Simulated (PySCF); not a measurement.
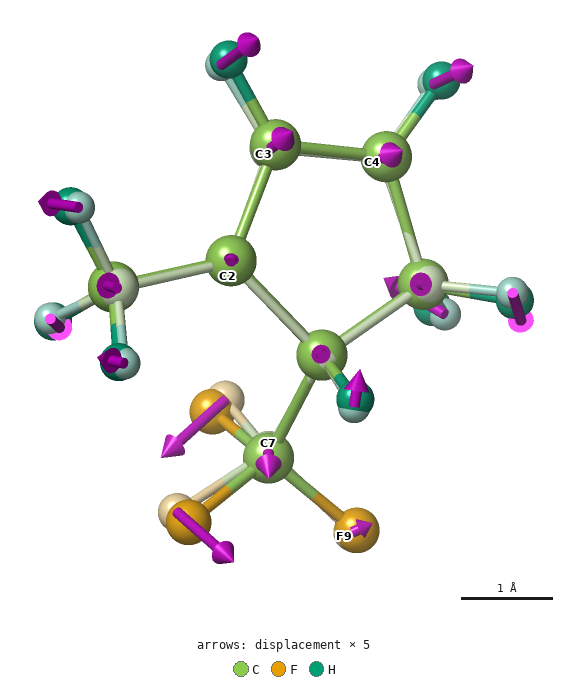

This is a relaxation of C₇H₈F₃ (charge +1). The starting structure is drawn faded, the final one solid; purple arrows show the displacements, magnified 5 times. The two geometries are superimposed by the best rigid fit.

Style: ball-and-stick. Shown at a tilt.

The start comes from GFN2-xTB.

Theory: PBE0-D3(BJ)/def2-SVP geometry optimisation, gas phase in PySCF 2.14.0, density-fitted response routines. 

### What happened in the run?

An F atom moves most after the best rigid fit: 0.25 Å. By element the largest moves are F 0.25 Å, H 0.19 Å, C 0.11 Å. Near-neighbour distances that change, for instance: C–H 1.079 → 1.095 Å, C–C 1.550 → 1.534 Å, C–C 1.447 → 1.460 Å, C–H 1.096 → 1.105 Å. Bond angles that change, for instance: C–C–H 111.4° → 107.8°, C–C–C 111.5° → 113.8°, C–C–C 111.3° → 113.7°. After 9 geometry steps the energy has fallen by 1.29 kcal/mol. The largest force component goes from 0.7 to 0.019 eV/Å. The forces were under the threshold at step 5 (counted from 0), but the run went on from there.

Time and hardware: the PBE0-D3(BJ)/def2-SVP geometry optimisation behind this (18 atoms in its input) took 3.4 min on one thread (processor not recorded).
